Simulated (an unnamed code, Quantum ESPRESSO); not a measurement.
# BaS(001): dielectric constant from slabs in a field, part 2 of 6

Aim: the dielectric constant along the normal from slabs of two thicknesses in a field, starting with BaS(001), 5 layers.

Quantum ESPRESSO 7.5; plane-wave DFT, PBE, PseudoDojo norm-conserving pseudopotentials; geometry by the unnamed code with PAW datasets.

So far. Step 2 (Geometry from the unnamed code, 5 layers): The relaxation lowers the energy by 3 meV an atom.

**3. SCF with pw.x, 5 layers: no field**

The slab without a field is the reference for all differences.

Level of this step: plane-wave DFT, PBE, PseudoDojo norm-conserving pseudopotentials (Quantum ESPRESSO 7.5).

File n5.f0.in:

```
&control
  prefix = 'n5.f0'
  outdir = './out'
  pseudo_dir = './pseudo'
  calculation = 'scf'
  tprnfor = .true.
  tefield = .true.
  dipfield = .true.
/
&system
  ibrav = 0
  nat = 10
  ntyp = 2
  ecutwfc = 40
  ecutrho = 160
  occupations = 'fixed'
  edir = 3
  emaxpos = 0.97
  eopreg = 0.04
  eamp = 0.0
/
&electrons
  conv_thr = 1e-10
  mixing_beta = 0.5
  electron_maxstep = 120
/
ATOMIC_SPECIES
  Ba  137.3270  Ba.dojo-sr-pbe-0.4.1-standard.upf
  S   32.0600  S.dojo-sr-pbe-0.4.1-standard.upf
CELL_PARAMETERS angstrom
  4.56083873870000 0.00000000000000 0.00000000000000
  0.00000000000000 4.56083873870000 0.00000000000000
  0.00000000000000 0.00000000000000 28.90000000000000
ATOMIC_POSITIONS crystal
  Ba  -0.000000000000 0.000000000000 0.280164965952
  S   0.500000000000 0.500000000000 0.279807064670
  Ba  0.500000000000 0.500000000000 0.388672194954
  S   -0.000000000000 0.000000000000 0.388408352514
  Ba  0.000000000000 0.000000000000 0.499999995996
  S   0.500000000000 0.500000000000 0.500000002911
  Ba  0.500000000000 0.500000000000 0.611327799255
  S   0.000000000000 0.000000000000 0.611591653419
  Ba  0.000000000000 0.000000000000 0.719835029236
  S   0.500000000000 0.500000000000 0.720192941093
K_POINTS automatic
  4 4 1 0 0 0
```

Run with:

```sh
$ OMP_NUM_THREADS=1 mpirun -n 8 pw.x -nk 1 -in n5.f0.in > n5.f0.out
```

What it wrote:

```text
Program PWSCF v.7.5 starts
[citation notice left out]

     Parallel version (MPI & OpenMP), running on       8 processor cores
     Number of MPI processes:                 8
     Threads/MPI process:                     1

     MPI processes distributed on     1 nodes
[...]
Current dimensions of program PWSCF are:
     Max number of different atomic species (ntypx) = 10
     Max number of k-points (npk) =  40000
     Max angular momentum in pseudopotentials (lmaxx) =  4
     Presently no symmetry can be used with electric field

     R & G space division:  proc/nbgrp/npool/nimage =       8
     Subspace diagonalization in iterative solution of the eigenvalue problem:
     a serial algorithm will be used

     Parallelization info
     --------------------
     sticks:   dense  smooth     PW     G-vecs:    dense   smooth      PW
     Min         118     118     34                17350    17350    2732
     Max         119     119     35                17371    17371    2755
     Sum         949     949    277               138903   138903   21955

     Using Slab Decomposition

     bravais-lattice index     =            0
     lattice parameter (alat)  =       8.6187  a.u.
     unit-cell volume          =    4056.8026 (a.u.)^3
     number of atoms/cell      =           10
     number of atomic types    =            2
     number of electrons       =        80.00
     number of Kohn-Sham states=           40
     kinetic-energy cutoff     =      40.0000  Ry
     charge density cutoff     =     160.0000  Ry
     scf convergence threshold =      1.0E-10
     mixing beta               =       0.5000
     number of iterations used =            8  plain     mixing
     Exchange-correlation= PBE
                           (   1   4   3   4   0   0   0)

     celldm(1)=   8.618736  celldm(2)=   0.000000  celldm(3)=   0.000000
     celldm(4)=   0.000000  celldm(5)=   0.000000  celldm(6)=   0.000000

     crystal axes: (cart. coord. in units of alat)
               a(1) = (   1.000000   0.000000   0.000000 )
               a(2) = (   0.000000   1.000000   0.000000 )
               a(3) = (   0.000000   0.000000   6.336554 )

     reciprocal axes: (cart. coord. in units 2 pi/alat)
               b(1) = (  1.000000  0.000000  0.000000 )
               b(2) = (  0.000000  1.000000  0.000000 )
               b(3) = (  0.000000  0.000000  0.157814 )

     PseudoPot. # 1 for Ba read from file:
     ./pseudo/Ba.dojo-sr-pbe-0.4.1-standard.upf
     Pseudo is Norm-conserving + core correction, Zval = 10.0
     Generated using ONCVPSP code by D. R. Hamann
     Using radial grid of 1958 points,  6 beta functions with:
                l(1) =   0
                l(2) =   0
                l(3) =   1
                l(4) =   1
                l(5) =   2
                l(6) =   2

     PseudoPot. # 2 for S  read from file:
     ./pseudo/S.dojo-sr-pbe-0.4.1-standard.upf
     Pseudo is Norm-conserving + core correction, Zval =  6.0
     Generated using ONCVPSP code by D. R. Hamann
     Using radial grid of 1146 points,  6 beta functions with:
                l(1) =   0
                l(2) =   0
                l(3) =   1
                l(4) =   1
                l(5) =   2
                l(6) =   2

     atomic species   valence    mass     pseudopotential
     Ba               10.00   137.32700     Ba( 1.00)
     S                 6.00    32.06000     S ( 1.00)

     No symmetry found

   Cartesian axes

     site n.     atom                  positions (alat units)
         1        Ba     tau(   1) = (   0.0000000   0.0000000   1.7752804  )
         2        S      tau(   2) = (   0.5000000   0.5000000   1.7730125  )
         3        Ba     tau(   3) = (   0.5000000   0.5000000   2.4628423  )
         4        S      tau(   4) = (   0.0000000   0.0000000   2.4611704  )
         5        Ba     tau(   5) = (   0.0000000   0.0000000   3.1682769  )
         6        S      tau(   6) = (   0.5000000   0.5000000   3.1682769  )
         7        Ba     tau(   7) = (   0.5000000   0.5000000   3.8737115  )
         8        S      tau(   8) = (   0.0000000   0.0000000   3.8753834  )
         9        Ba     tau(   9) = (   0.0000000   0.0000000   4.5612734  )
        10        S      tau(  10) = (   0.5000000   0.5000000   4.5635413  )

     number of k points=    10
                       cart. coord. in units 2pi/alat
        k(    1) = (   0.0000000   0.0000000   0.0000000), wk =   0.1250000
        k(    2) = (   0.0000000   0.2500000   0.0000000), wk =   0.2500000
        k(    3) = (   0.0000000  -0.5000000   0.0000000), wk =   0.1250000
        k(    4) = (   0.2500000   0.0000000   0.0000000), wk =   0.2500000
        k(    5) = (   0.2500000   0.2500000   0.0000000), wk =   0.2500000
        k(    6) = (   0.2500000  -0.5000000   0.0000000), wk =   0.2500000
        k(    7) = (   0.2500000  -0.2500000   0.0000000), wk =   0.2500000
        k(    8) = (  -0.5000000   0.0000000   0.0000000), wk =   0.1250000
        k(    9) = (  -0.5000000   0.2500000   0.0000000), wk =   0.2500000
        k(   10) = (  -0.5000000  -0.5000000   0.0000000), wk =   0.1250000

     Dense  grid:   138903 G-vectors     FFT dimensions: (  36,  36, 225)

     Initial potential from superposition of free atoms

     starting charge      79.9171, renormalised to      80.0000

     negative rho (up, down):  8.954E-05 0.000E+00

     Adding external electric field

     Computed dipole along edir(3) :
        Dipole                0.0000 Ry au,          0.0000 Debye
        Dipole field          0.0000 Ry au,

        Potential amp.       -0.0000 Ry
        Total length         52.4286 bohr

     Starting wfcs are   45 randomized atomic wfcs

     Self-consistent Calculation

     iteration #  1     ecut=    40.00 Ry     beta= 0.50
     Davidson diagonalization with overlap
     ethr =  1.00E-02,  avg # of iterations =  2.0

     negative rho (up, down):  2.813E-07 0.000E+00

     Adding external electric field

     Computed dipole along edir(3) :
        Dipole                0.0009 Ry au,          0.0022 Debye
        Dipole field          0.0000 Ry au,

        Potential amp.       -0.0003 Ry
        Total length         52.4286 bohr

     total energy              =    -392.28452825 Ry
     estimated scf accuracy    <       1.16298904 Ry

[...]
total energy              =    -392.75419981 Ry
     estimated scf accuracy    <       0.00039082 Ry

     iteration #  7     ecut=    40.00 Ry     beta= 0.50
[...]
Dipole                0.0001 Ry au,          0.0002 Debye
[...]
total energy              =    -392.75443944 Ry
     estimated scf accuracy    <       0.00033373 Ry

     iteration #  8     ecut=    40.00 Ry     beta= 0.50
[...]
Dipole               -0.0001 Ry au,         -0.0003 Debye
[...]
total energy              =    -392.75449067 Ry
     estimated scf accuracy    <       0.00000875 Ry

     iteration #  9     ecut=    40.00 Ry     beta= 0.50
[...]
Dipole                0.0002 Ry au,          0.0006 Debye
[...]
total energy              =    -392.75449705 Ry
     estimated scf accuracy    <       0.00000167 Ry

     iteration # 10     ecut=    40.00 Ry     beta= 0.50
[...]
Dipole               -0.0002 Ry au,         -0.0006 Debye
[...]
total energy              =    -392.75449746 Ry
     estimated scf accuracy    <       0.00000008 Ry

     iteration # 11     ecut=    40.00 Ry     beta= 0.50
[...]
Dipole                0.0001 Ry au,          0.0002 Debye
[...]
total energy              =    -392.75449749 Ry
     estimated scf accuracy    <       0.00000005 Ry

     iteration # 12     ecut=    40.00 Ry     beta= 0.50
[...]
Dipole               -0.0000 Ry au,         -0.0000 Debye
[...]
total energy              =    -392.75449749 Ry
     estimated scf accuracy    <       0.00000001 Ry

     iteration # 13     ecut=    40.00 Ry     beta= 0.50
[...]
Dipole                0.0000 Ry au,          0.0000 Debye
[...]
total energy              =    -392.75449750 Ry
     estimated scf accuracy    <          1.6E-09 Ry

     iteration # 14     ecut=    40.00 Ry     beta= 0.50
[...]
Dipole               -0.0000 Ry au,         -0.0000 Debye
[...]
total energy              =    -392.75449751 Ry
     estimated scf accuracy    <          2.0E-10 Ry

     iteration # 15     ecut=    40.00 Ry     beta= 0.50
[...]
Dipole                0.0000 Ry au,          0.0001 Debye
[...]
End of self-consistent calculation

          k = 0.0000 0.0000 0.0000 ( 17429 PWs)   bands (ev):

   -25.1961 -25.1960 -24.9873 -24.8384 -24.8364 -10.6931 -10.6791 -10.4920
   -10.3573 -10.2811 -10.2811 -10.2801 -10.2801 -10.1589 -10.1589 -10.1085
   -10.0044 -10.0044  -9.9803  -9.9803  -8.9726  -8.9049  -8.7236  -8.5692
    -8.4642   0.0927   0.1922   0.5398   0.8311   0.9971   0.9971   1.0049
     1.0049   1.0817   1.0817   1.1107   1.3475   1.3475   1.3569   1.3569

          k = 0.0000 0.2500 0.0000 ( 17329 PWs)   bands (ev):

   -25.1896 -25.1895 -24.9797 -24.8320 -24.8311 -10.8474 -10.7956 -10.7302
   -10.6802 -10.5830 -10.4478 -10.2777 -10.2531 -10.2528 -10.1369 -10.1246
   -10.0438 -10.0184  -9.9833  -9.9699  -8.5200  -8.5035  -8.3669  -8.2319
    -8.1599  -0.1216  -0.0863   0.1844   0.3149   0.3615   0.4630   0.5362
     0.5534   0.5645   0.5867   0.6612   0.8409   0.8525   0.8576   1.0330

          k = 0.0000-0.5000 0.0000 ( 17354 PWs)   bands (ev):

   -25.1830 -25.1830 -24.9720 -24.8258 -24.8256 -11.0262 -10.9964 -10.9271
   -10.9098 -10.8380 -10.4371 -10.3547 -10.2250 -10.2249 -10.1038 -10.0863
   -10.0758 -10.0161  -9.9627  -9.9621  -8.1984  -8.1866  -8.0762  -7.9445
    -7.8899  -0.5719  -0.5532  -0.4048  -0.2019  -0.1669   0.1606   0.1960
     0.1981   0.2597   0.3136   0.4628   0.4670   0.5263   0.7746   0.9280

          k = 0.2500 0.0000 0.0000 ( 17329 PWs)   bands (ev):

   -25.1896 -25.1895 -24.9797 -24.8320 -24.8311 -10.8474 -10.7956 -10.7302
   -10.6802 -10.5830 -10.4478 -10.2777 -10.2531 -10.2528 -10.1369 -10.1246
   -10.0438 -10.0184  -9.9833  -9.9699  -8.5200  -8.5035  -8.3669  -8.2319
    -8.1599  -0.1216  -0.0863   0.1844   0.3149   0.3615   0.4630   0.5362
     0.5534   0.5645   0.5867   0.6612   0.8409   0.8525   0.8576   1.0330

          k = 0.2500 0.2500 0.0000 ( 17324 PWs)   bands (ev):

   -25.1835 -25.1835 -24.9729 -24.8258 -24.8255 -10.8349 -10.7695 -10.7261
   -10.6563 -10.5653 -10.4282 -10.3929 -10.3905 -10.2780 -10.2546 -10.1103
   -10.0996 -10.0750 -10.0382 -10.0345  -8.5063  -8.4775  -8.3491  -8.2129
    -8.1423  -0.2044  -0.2036  -0.0542   0.1647   0.1896   0.3646   0.3754
     0.5997   0.6823   0.7152   0.8460   0.8636   1.0650   1.0767   1.1098

          k = 0.2500-0.5000 0.0000 ( 17308 PWs)   bands (ev):

   -25.1775 -25.1774 -24.9662 -24.8199 -24.8197 -10.8581 -10.8043 -10.7739
   -10.7403 -10.6730 -10.4192 -10.3817 -10.3535 -10.3123 -10.1987 -10.1220
   -10.1177 -10.1022 -10.0786 -10.0672  -8.5279  -8.5059  -8.3717  -8.2259
    -8.1546  -0.1037  -0.0851   0.1147   0.2809   0.2861   0.4444   0.4597
     0.4794   0.4798   0.5513   0.6845   0.7500   0.7614   0.9183   1.0782

[...]
highest occupied level (ev):     1.3569

!    total energy              =    -392.75449751 Ry
     estimated scf accuracy    <          7.5E-11 Ry

     The total energy is the sum of the following terms:
     one-electron contribution =   -2083.94478620 Ry
     hartree contribution      =    1060.29440972 Ry
     xc contribution           =     -98.83889485 Ry
     ewald contribution        =     729.73477382 Ry
     electric field correction =       0.00000000 Ry

     convergence has been achieved in  15 iterations

     Forces acting on atoms (cartesian axes, Ry/au):

     atom    1 type  1   force =     0.00000000    0.00000001   -0.00072068
     atom    2 type  2   force =     0.00000000    0.00000001   -0.00087772
     atom    3 type  1   force =     0.00000001    0.00000000    0.00013149
     atom    4 type  2   force =     0.00000001    0.00000000    0.00013992
     atom    5 type  1   force =    -0.00000001    0.00000001    0.00000058
     atom    6 type  2   force =     0.00000001    0.00000001   -0.00000038
     atom    7 type  1   force =    -0.00000001   -0.00000001   -0.00013031
     atom    8 type  2   force =    -0.00000000    0.00000001   -0.00014072
     atom    9 type  1   force =     0.00000000   -0.00000001    0.00072067
     atom   10 type  2   force =    -0.00000001   -0.00000002    0.00087714

     Total force =     0.001629     Total SCF correction =     0.000022

[...]
=------------------------------------------------------------------------------=
   JOB DONE.
=------------------------------------------------------------------------------=
```

Numbers from this step:

```
free energy                    : -5343.6972 eV
dipole along the normal        : 2.08e-5 e·Å
valence top, on the run's zero : 1.357 eV
```

The run needed 15 iterations to bring the estimated error under 1e-10 Ry; the largest force on any atom, held or free, is 0.02 eV/Å.

**4. Potential by pp.x, 5 layers**

The vacuum level is read from the electrostatic potential (plot_num = 11), averaged over planes.

File n5.f0.pot.in:

```
&inputpp
  prefix = 'n5.f0'
  outdir = './out'
  filplot = 'n5.f0.pot.dat'
  plot_num = 11
/
```

Run with:

```sh
$ OMP_NUM_THREADS=1 mpirun -n 8 pp.x -in n5.f0.pot.in > n5.f0.pot.out
```

What it wrote:

```text
[banner, memory and clock lines left out]
Program POST-PROC v.7.5 starts

          URL

     ./out/n5.f0.save/

     IMPORTANT: XC functional enforced from input :
     Exchange-correlation= PBE
                           (   1   4   3   4   0   0   0)
     Any further DFT definition will be discarded
     Please, verify this is what you really want

     Adding external electric field

     Computed dipole along edir(3) :
        Dipole                0.0000 Ry au,          0.0001 Debye
        Dipole field          0.0000 Ry au,

        Potential amp.       -0.0000 Ry
        Total length         52.4286 bohr

     Calling punch_plot, plot_num =  11

     Adding external electric field

     Computed dipole along edir(3) :
        Dipole                0.0000 Ry au,          0.0001 Debye
        Dipole field          0.0000 Ry au,

        Potential amp.       -0.0000 Ry
        Total length         52.4286 bohr

     Writing data to file  n5.f0.pot.dat
     Message from routine chdens:
     namelist plot not found or invalid, exiting
```

Read from the output:

```
slope of the potential above                                          : 2.47e-4 eV/Å
upper vacuum line continued to the top atoms, over the valence top    : 4.219 eV
slope of the potential below                                          : -1.73e-4 eV/Å
lower vacuum line continued to the bottom atoms, over the valence top : 4.219 eV
vacuum level at the upper face over the valence top of the mesh       : 4.220 eV
vacuum level at the lower face over the valence top of the mesh       : 4.220 eV
```

The potential energy, planar mean oscillates, so the rows of the table below give means over windows of 3.21 Å about each position, cut where the curve ends. Its maxima inside the range that stand out by 2 % of the span (Å: eV): 9.6: 3.14, 12.8: 3.14, 16.1: 3.14, 19.3: 3.14. Its minima: 8.1: -15.4, 11.2: -15.4, 14.5: -15.4, 17.7: -15.4, 20.8: -15.4.

Electrostatic potential energy of an electron, with the sawtooth; zero at the highest filled level of the SCF mesh. The potential energy, planar mean by z; means over each step:

| z (Å) | potential energy, planar mean (eV) |
| --- | --- |
| 1.60 | 4.22 |
| 4.81 | 4.16 |
| 8.02 | -3.57 |
| 11.23 | -3.67 |
| 14.44 | -3.70 |
| 17.65 | -3.67 |
| 20.86 | -3.57 |
| 24.07 | 4.15 |
| 27.28 | 4.22 |

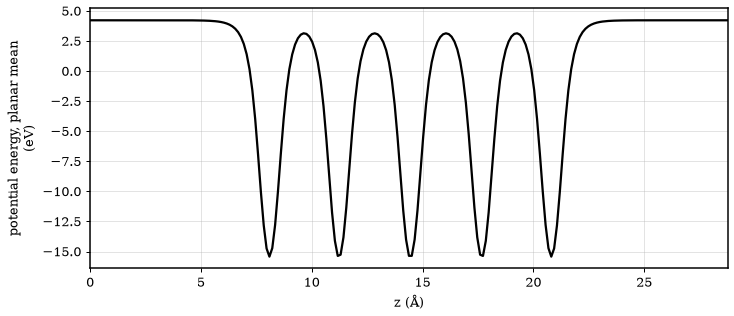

Potential energy, planar mean, plotted against z.

The vacuum is flat to 0.2 meV/Å, so its level is well defined. Inside the slab the curve depends on the local part of the pseudopotentials; only the vacuum level has a meaning of its own.

[end of part 2 of 6]

[Logs are printed without paths, hosts, clocks, repeated set-up lines and the standing remarks that a program may print on its own settings, such as how far it seeks lower states.]

[Hosts, paths, dates, database ids (printed as entryN), source tags and the programs' standing remarks are cut or masked in the printed files.]

[Maps of the electrostatic potential energy from the unnamed code leave out the sawtooth potential of an applied field or a dipole correction, so their vacuum need not be flat; planar profiles and work functions include it.]
